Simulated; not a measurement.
## A series of single points on AlN

System: AlN (slab, 2 atoms in the cell).
Method: DFT PBE, scalar-relativistic, plane waves, PAW, PAW set soft_1, no spin polarisation.

The 8 runs differ only in the geometry, by a strain of the cell at fixed fractional positions. Against run 5, the strain is εxx = η and εyy = η.

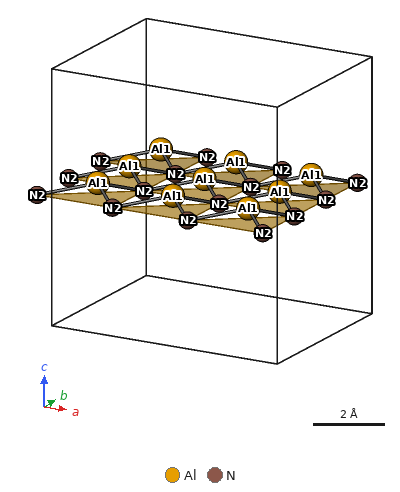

Figure 1. The structure of run 5 (polyhedral view of the 3 × 3 repeat of the cell, with the vacuum cut short, seen slightly off an axis; polyhedra are completed across the faces of the cell; atoms are numbered from 1 in the order of the input). An atom can appear more than once, as a periodic image.

**Input of run 5**
```yaml
crystal:
  lattice:
    - [3.132, 0.0, 0.0]
    - [-1.566, 2.7123915646, 0.0]
    - [0.0, 0.0, 28.0]
  atoms:
    - { symbol: Al, position: [0.3333333333, 0.6666666667, 0.5076607143] }
    - { symbol: "N", position: [0.6666666667, 0.3333333333, 0.4923392857] }
  periodic: [true, true, false]
basis:
  ecutwfc: 420
kpoints:
  mp_grid: { grid: [9, 9, 1] }
hamiltonian:
  xc: pbe
  pseudopotentials: { kind: paw, paw: { folder: soft_1 } }
scf:
  occupations: { method: gaussian, width: 0.02 }
output:
  forces: true
  stress: true
  eigenvalues: true
```

Command:
```bash
dft run input.yaml --threads 1 --pin off --max-ram 3072MiB --backend cpu --events-out ev --progress --plain --runs-dir out
```

Lattice vectors (Å) and fractional positions of run 5:
```
   3.132000    0.000000    0.000000
  -1.566000    2.712392    0.000000
   0.000000    0.000000   28.000000
Al  0.333333  0.666667  0.507661
N   0.666667  0.333333  0.492339
```

Run 3 differs from it as follows:
```diff
-    - [3.132, 0.0, 0.0]
-    - [-1.566, 2.7123915646, 0.0]
+    - [3.032, 0.0, 0.0]
+    - [-1.516, 2.6257890243, 0.0]
```

**Results, with one run withheld**

```csv
run,strain parameter η (%),"free energy per atom, from the lowest run given (meV)",gap on the mesh (eV)
1,−6.4176,161.89,1.92
2,−4.7893,74.38,1.97
3,−3.1928,?,?
4,−1.5964,0.00,1.99
5,0.0000,3.47,1.98
6,1.6284,30.34,1.96
7,3.2248,76.59,1.92
8,4.8212,139.92,1.87
```

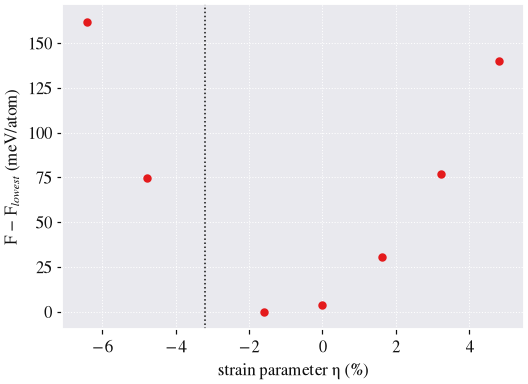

Figure 2. Free energy per atom of the runs given; the dotted line marks run 3.

Fit the runs given and predict run 3.

A cubic polynomial in the coordinate, fitted to the 7 runs given, misses them by at most 0.37 meV per atom. With x = η + 0.4470, it reads F = −0.1584 + 5.5892 x + 4.6818 x² − 0.13316 x³ (meV per atom). At run 3 it gives 22.55 meV per atom, and the run itself gives 22.44. The fit has its minimum at η = −1.0294 %. The gap on the mesh lies between 1.87 eV (run 8) and 1.99 eV (run 4); run 3 has 1.99 eV. These are gaps of this functional on this mesh, which can miss the band edges; they aren't the measured gap.

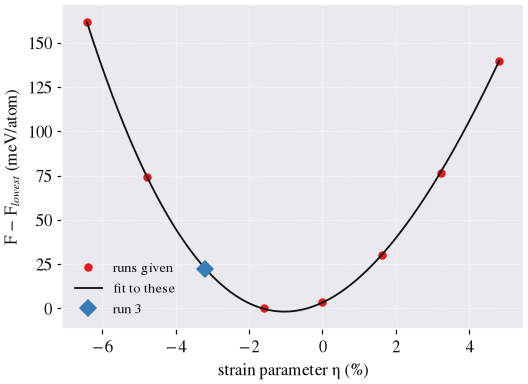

Figure 3. The fit and the withheld run.

**Output, shortened to warnings, some set-up lines, iterations and results (run 3)**
```
Basis set: ecut = 420 eV, 4305 PW (Γ), exchange–correlation on 48×48×384 points (8 copies of the dense FFT grid, shifted against one another)
Symmetry: 6 space group operations
k-points: 12 of 81 (time reversal used)
Initial density: superposition of atomic densities (neutral atoms: chi_scale 0, normalization atom)
[...]
SCF iter   1: F=—  HF=-926.781212 eV  |F-HF|=—  |Δ(HF+E_count)|=         —  Δρ=6.40e-2  dr2=1.51e1  ethr=3.10e-3  ⟨swp⟩=11.5  Hψ=1311  notcnv=0
SCF iter   2: F=—  HF=-926.748920 eV  |F-HF|=—  |Δ(HF+E_count)|=   3.23e-2  Δρ=7.49e-2  dr2=4.08e1  ethr=3.10e-3  ⟨swp⟩=7.2  Hψ=532  notcnv=0  defer=2  recentre
SCF iter   3: F=—  HF=-923.310127 eV  |F-HF|=—  |Δ(HF+E_count)|=    3.44e0  Δρ=2.29e-2  dr2=2.66e0  ethr=3.10e-3  ⟨swp⟩=5.1  Hψ=450  notcnv=0  defer=1
SCF iter   4: F=—  HF=-922.670805 eV  |F-HF|=—  |Δ(HF+E_count)|=   6.39e-1  Δρ=3.08e-3  dr2=2.85e-2  ethr=3.10e-3  ⟨swp⟩=3.9  Hψ=370  notcnv=0
SCF iter   5: F=—  HF=-922.665058 eV  |F-HF|=—  |Δ(HF+E_count)|=   5.75e-3  Δρ=5.01e-4  dr2=5.42e-4  ethr=3.56e-4  ⟨swp⟩=5.8  Hψ=311  notcnv=0
SCF iter   6: F=—  HF=-922.665230 eV  |F-HF|=—  |Δ(HF+E_count)|=   1.71e-4  Δρ=7.62e-5  dr2=4.74e-5  ethr=6.78e-6  ⟨swp⟩=5.2  Hψ=314  notcnv=0
SCF iter   7: F=—  HF=-922.665305 eV  |F-HF|=—  |Δ(HF+E_count)|=   7.50e-5  Δρ=3.33e-5  dr2=6.34e-6  ethr=5.93e-7  ⟨swp⟩=5.5  Hψ=265  notcnv=0  defer=1
SCF iter   8: F=—  HF=-922.665302 eV  |F-HF|=—  |Δ(HF+E_count)|=   2.20e-6  Δρ=9.58e-6  dr2=1.14e-6  ethr=7.93e-8  ⟨swp⟩=4.9  Hψ=251  notcnv=0  defer=1
SCF iter   9: F=-922.665303 eV  HF=-922.665303 eV  |F-HF|=1.76e-7  |Δ(HF+E_count)|=   5.30e-7  Δρ=1.64e-6  dr2=2.98e-8  ethr=1.25e-9  ⟨swp⟩=10.5  Hψ=1193  notcnv=0
SCF iter  10: F=-922.665303 eV  HF=-922.665303 eV  |F-HF|=1.98e-9  |Δ(HF+E_count)|=   1.82e-7  Δρ=4.95e-7  dr2=2.32e-9  ethr=3.72e-10  ⟨swp⟩=7.7  Hψ=666  notcnv=0
SCF 1 converged in 10 iterations: F = -922.665303 eV  dr2 = 2.32e-9
SCF converged after 10 iterations
an eigenvalue changed by more than its tolerance at an iteration that met the thresholds in force, so the SCF went on 1 time: the last check found none over its tolerance
Free energy (F): -922.665303 eV
Harris-Foulkes:  -922.665303 eV  (|F-HF|=1.98e-9)
Internal energy: -922.665303 eV  (E = F + TS)
E sigma→0 (E₀):  -922.665303 eV
Fermi energy:    -4.638866 eV
--- Per-component energies (eV) ---
  E_band       = -81.504816
  E_kinetic    = 153.197463
  E_local      = -4860.164964  (includes V_loc(G=0)·N_el)
  E_nonlocal   = 45.892846
  E_hartree    = 2354.176180
  E_xc         = -97.418471
  E_vxc        = -104.653102  (∫ρ·V_xc dr)
  E_paw        = -597.904468  (= ΣΔE_a)
  E_vpaw       = -24.129378  (= ΣTr[D̂ρ^β])
  E_aug_tail   = 0.000874  (compensation charges beyond the density's cutoff)
  E_ewald      = 2079.555238
  E_smearing   = -0.000000  (= −TS)
  E_closure    = -0.000000  (closes the sum)
  Σ components = -922.665303   (vs F -922.665303, Δ=0.00e0)
--- Forces (eV/Å), atoms counted from 1 ---
  atom   1  Al    -0.00000000    -0.00000000    -2.23551900
  atom   2  N      0.00000000     0.00000000     2.23545062
  max |Σ_I F_I| component: 6.84e-5 eV/Å
--- 2D stress c σ (N/m, compression-positive) ---
        4.461933       0.000000       0.000000
        0.000000       4.461933       0.000000
        0.000000       0.000000       0.000000
  P = ½ c Tr σ = 4.4619 N/m
  ° read free of the cell's end (the report's vacuum.weakly_bound_levels)
  °? not known for the slab's own: over its row's bound_up_to_ev there, or no deeper under its free states than its continued_xc_part_ev in size
```

Run times: 8 timed runs behind this (PBE single point; inputs of 2 atoms) took 3.4 to 4.9 s of wall time each (median 4.3 s), on one thread of Arm Neoverse V2. The hosts were shared with other jobs. The program was a development build.
